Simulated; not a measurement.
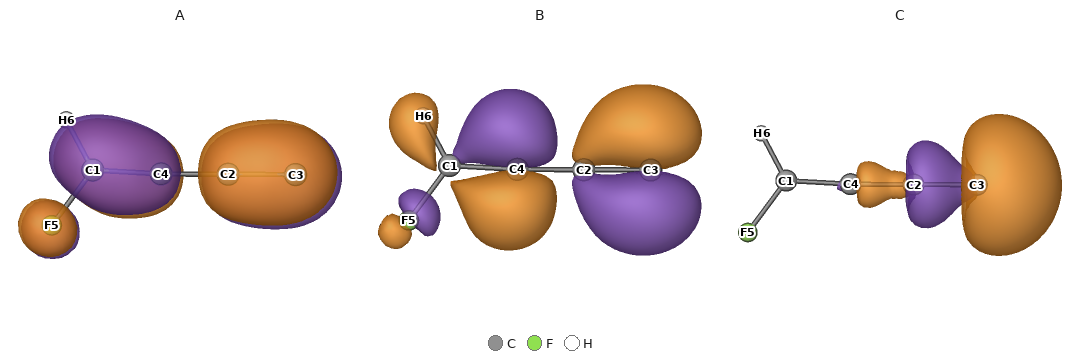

The picture shows: C4HF (SMILES [C]=C=C=CF). Three frontier orbitals at ±0.1 Å⁻³ᐟ² (orange and purple are the two phases), in no order.

Geometry: PBE0-D3(BJ)/def2-SVP.

These are results of an electronic-structure code, isolated molecule in a Gaussian basis; Kohn-Sham density functional theory, functional PBE0, not measurements.

```json
{"atom": "C", "x (Å)": "1.0104", "y (Å)": "0.0707", "z (Å)": "-0.5614"}
{"atom": "C", "x (Å)": "-1.5578", "y (Å)": "-0.0135", "z (Å)": "-0.1112"}
{"atom": "C", "x (Å)": "-2.8315", "y (Å)": "-0.0286", "z (Å)": "0.1333"}
{"atom": "C", "x (Å)": "-0.2901", "y (Å)": "0.0031", "z (Å)": "-0.3550"}
{"atom": "F", "x (Å)": "1.6554", "y (Å)": "-0.7352", "z (Å)": "-1.3848"}
{"atom": "H", "x (Å)": "1.6297", "y (Å)": "0.8144", "z (Å)": "-0.0484"}
```

**Order the three orbitals by energy and name them.**

C is the HOMO−1 (−8.83 eV). Its weight (Hirshfeld) is mainly on C3 (about 85 %) and C2 (about 10 %); it is symmetric in the molecular plane (an in-plane orbital: σ, lone-pair or in-plane π type). A is the HOMO (−7.59 eV). By Hirshfeld shares it lies mainly on C3 (about 30 %), C1 (about 25 %), C2 (about 20 %), C4 (about 15 %) and F5 (about 10 %); it changes sign across the molecular plane (π type); π-bonding across C1–C4 and C2–C3; π-antibonding (a node) across C1–F5 and C2–C4. B is the LUMO (−4.39 eV). It lies mainly on C3 (about 40 %), C4 (about 30 %), C2 (about 15 %) and C1 (about 10 %); it is symmetric in the molecular plane (an in-plane orbital: σ, lone-pair or in-plane π type).

**What is the HOMO–LUMO gap?**

3.20 eV between the orbital energies.

The run behind this (6 atoms in its input) took 3.9 s of wall time on 2 threads of Intel Xeon at 2.7 GHz. The command was `dft run input.yaml --threads 2 --pin off --max-ram 4350MiB --events-out events.jsonl --progress --plain --runs-dir runs`. The host was shared, so the time is rough. The program was a development build.
